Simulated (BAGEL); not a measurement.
# C2H4F2N (SMILES CN[C](F)F) at ROHF/cc-pVDZ (density fitting with qzvpp-jkfit)

What is the vertical doublet–quartet gap of C2H4F2N at ROHF/cc-pVDZ (density fitting with qzvpp-jkfit)? 

Program for the calculation: BAGEL 1.2.2.

16 further runs of the same task are left out: 16 set aside as unsound or not needed.

## Step 1: The molecule

C2H4F2N has 9 atoms, charge 0, and is taken as a doublet. As SMILES, `CN[C](F)F`. Geometry: relaxed at GFN2-xTB. This is one conformer, not always the lowest.

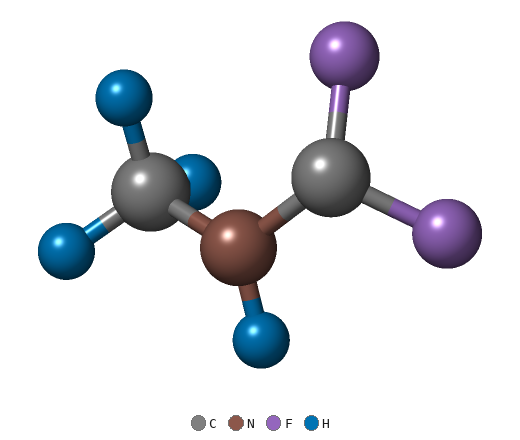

Viewed from a chosen angle; carbon grey, nitrogen brown, fluorine purple, hydrogen blue.

## Step 2: The energy at ROHF/cc-pVDZ (density fitting with qzvpp-jkfit)

calc.json

```json
{ "bagel" : [

{
  "title" : "molecule",
  "basis" : "cc-pvdz.json",
  "df_basis" : "qzvpp-jkfit",
  "angstrom" : true,
  "geometry" : [
    { "atom" : "C", "xyz" : [   -0.932280,    0.211670,   -0.567540 ] },
    { "atom" : "N", "xyz" : [   -0.084110,    0.168060,    0.600880 ] },
    { "atom" : "C", "xyz" : [    1.285570,    0.085890,    0.511240 ] },
    { "atom" : "F", "xyz" : [    1.858000,   -0.807790,    1.360600 ] },
    { "atom" : "F", "xyz" : [    1.788570,   -0.102860,   -0.729450 ] },
    { "atom" : "H", "xyz" : [   -1.883370,    0.665110,   -0.296930 ] },
    { "atom" : "H", "xyz" : [   -0.448980,    0.820360,   -1.329160 ] },
    { "atom" : "H", "xyz" : [   -1.110620,   -0.786630,   -0.982370 ] },
    { "atom" : "H", "xyz" : [   -0.472790,   -0.253820,    1.432730 ] }
  ]
},
{
  "title" : "rohf",
  "nopen" : 1
},
{
  "title" : "print",
  "file" : "orbitals.molden",
  "orbitals" : true
}

]}
```

The basis set cc-pVDZ is read from a file made from the Basis Set Exchange's data (not shown).

On the command line:

```
$ BAGEL_NUM_THREADS=1 BAGEL calc.json > calc.out
```

The program printed:

```text
* using 1 threads per process

  ===============================================================
  ===============================================================

  *** Geometry ***

  { "atom" : "C", "xyz" : [     -1.761754,      0.399998,     -1.072495 ] },
  { "atom" : "N", "xyz" : [     -0.158945,      0.317587,      1.135499 ] },
  { "atom" : "C", "xyz" : [      2.429375,      0.162309,      0.966104 ] },
  { "atom" : "F", "xyz" : [      3.511111,     -1.526502,      2.571161 ] },
  { "atom" : "F", "xyz" : [      3.379907,     -0.194377,     -1.378461 ] },
  { "atom" : "H", "xyz" : [     -3.559053,      1.256876,     -0.561116 ] },
  { "atom" : "H", "xyz" : [     -0.848449,      1.550256,     -2.511748 ] },
  { "atom" : "H", "xyz" : [     -2.098768,     -1.486515,     -1.856410 ] },
  { "atom" : "H", "xyz" : [     -0.893444,     -0.479650,      2.707467 ] },

  Number of auxiliary basis functions:      453

  Since a DF basis is specified, we compute 2- and 3-index integrals:
    o Being stored without compression. Storage requirement is 0.029 GB

  Number of basis functions:       90
  Number of electrons      :       41

    * METHOD: MOLECULE                             0.26

  *** Open-shell HF ***

  === Nuclear Repulsion ===
   185.6179793967

      * DIIS with orbital gradients will be used.

  === ROHF iteration (cc-pvdz.json) ===
      0       -331.08976506          0.03154159           0.16
      1       -331.27130427          0.01991817           0.15
      2       -331.32201758          0.01124627           0.14
      3       -331.34744493          0.00125466           0.14
      4       -331.34842398          0.00043225           0.16
      5       -331.34870298          0.00021483           0.14
      6       -331.34876121          0.00005621           0.13
      7       -331.34880364          0.00002314           0.15
      8       -331.34881355          0.00000871           0.17
      9       -331.34881634          0.00000281           0.16
     10       -331.34881767          0.00000113           0.17
     11       -331.34881810          0.00000048           0.15
     12       -331.34881808          0.00000018           0.15
     13       -331.34881812          0.00000009           0.14
     14       -331.34881813          0.00000004           0.15
     15       -331.34881814          0.00000002           0.15
     16       -331.34881814          0.00000001           0.15
    * SCF iteration converged.

    * S^2 (ROHF) is 0.7500

    * Permanent dipole moment:
           (    1.117848,    -0.082655,    -0.014417) a.u.

    * METHOD: ROHF                                 2.74

    * METHOD: PRINT                                0.01

  ===============================================================
```

Wall time 3.6 s (1 thread of Intel Xeon Platinum 8488C (Sapphire Rapids), shared host); peak memory 0.11 GiB.

## Step 3: The quartet

input.json

```json
{ "bagel" : [

{
  "title" : "molecule",
  "basis" : "cc-pvdz.json",
  "df_basis" : "qzvpp-jkfit",
  "angstrom" : true,
  "geometry" : [
    { "atom" : "C", "xyz" : [      -0.932280,       0.211670,      -0.567540 ] },
    { "atom" : "N", "xyz" : [      -0.084110,       0.168060,       0.600880 ] },
    { "atom" : "C", "xyz" : [       1.285570,       0.085890,       0.511240 ] },
    { "atom" : "F", "xyz" : [       1.858000,      -0.807790,       1.360600 ] },
    { "atom" : "F", "xyz" : [       1.788570,      -0.102860,      -0.729450 ] },
    { "atom" : "H", "xyz" : [      -1.883370,       0.665110,      -0.296930 ] },
    { "atom" : "H", "xyz" : [      -0.448980,       0.820360,      -1.329160 ] },
    { "atom" : "H", "xyz" : [      -1.110620,      -0.786630,      -0.982370 ] },
    { "atom" : "H", "xyz" : [      -0.472790,      -0.253820,       1.432730 ] }
  ]
},

{
  "title" : "rohf",
  "nopen" : 3
},

{
  "title" : "print",
  "file" : "orbitals.molden",
  "orbitals" : true
}

]}
```

The basis set cc-pVDZ is read from a file made from the Basis Set Exchange's data (not shown).

On the command line:

```
$ BAGEL_NUM_THREADS=1 BAGEL input.json > input.out
```

The program printed:

```text
* using 1 threads per process

  ===============================================================
  ===============================================================

  *** Geometry ***

  { "atom" : "C", "xyz" : [     -1.761754,      0.399998,     -1.072495 ] },
  { "atom" : "N", "xyz" : [     -0.158945,      0.317587,      1.135499 ] },
  { "atom" : "C", "xyz" : [      2.429375,      0.162309,      0.966104 ] },
  { "atom" : "F", "xyz" : [      3.511111,     -1.526502,      2.571161 ] },
  { "atom" : "F", "xyz" : [      3.379907,     -0.194377,     -1.378461 ] },
  { "atom" : "H", "xyz" : [     -3.559053,      1.256876,     -0.561116 ] },
  { "atom" : "H", "xyz" : [     -0.848449,      1.550256,     -2.511748 ] },
  { "atom" : "H", "xyz" : [     -2.098768,     -1.486515,     -1.856410 ] },
  { "atom" : "H", "xyz" : [     -0.893444,     -0.479650,      2.707467 ] },

  Number of auxiliary basis functions:      453

  Since a DF basis is specified, we compute 2- and 3-index integrals:
    o Being stored without compression. Storage requirement is 0.029 GB

  Number of basis functions:       90
  Number of electrons      :       41

    * METHOD: MOLECULE                             0.25

  *** Open-shell HF ***

  === Nuclear Repulsion ===
   185.6179793967

      * DIIS with orbital gradients will be used.

  === ROHF iteration (cc-pvdz.json) ===
      0       -330.78055819          0.02893951           0.16
      1       -330.95378616          0.01985776           0.14
      2       -331.01356678          0.01242906           0.14
      3       -331.05132139          0.00306687           0.17
      4       -331.06224393          0.00213002           0.18
      5       -331.07200239          0.00162588           0.18
      6       -331.07744802          0.00080805           0.18
      7       -331.07966479          0.00048488           0.18
      8       -331.08044303          0.00019002           0.17
      9       -331.08053489          0.00007311           0.18
     10       -331.08056188          0.00006714           0.17
     11       -331.08055671          0.00001623           0.15
     12       -331.08056213          0.00000647           0.18
     13       -331.08056269          0.00000325           0.14
     14       -331.08056345          0.00000130           0.17
     15       -331.08056344          0.00000068           0.14
     16       -331.08056342          0.00000039           0.14
     17       -331.08056341          0.00000020           0.14
     18       -331.08056340          0.00000008           0.18
     19       -331.08056341          0.00000004           0.17
     20       -331.08056341          0.00000002           0.15
     21       -331.08056341          0.00000001           0.15
    * SCF iteration converged.

    * S^2 (ROHF) is 3.7500

    * Permanent dipole moment:
           (    0.023408,    -0.826451,     1.637252) a.u.

    * METHOD: ROHF                                 3.76

    * METHOD: PRINT                                0.01

  ===============================================================
```

It took 4.5 s on 1 thread of Intel Xeon Platinum 8488C (Sapphire Rapids), shared host; peak memory 0.11 GiB.

## Step 4: Outcome

At ROHF/cc-pVDZ (density fitting with qzvpp-jkfit):

```
                                        quantity          value
                           doublet: total energy  -331.34882 Eh
                          doublet: dipole moment         2.85 D
                                   doublet: ⟨S²⟩          0.750
                           quartet: total energy  -331.08056 Eh
                          quartet: dipole moment         4.66 D
                                   quartet: ⟨S²⟩          3.750
vertical energy of the quartet above the doublet       7.300 eV
```

In words: At this shape the quartet lies 7.30 eV (704 kJ/mol) above the doublet.
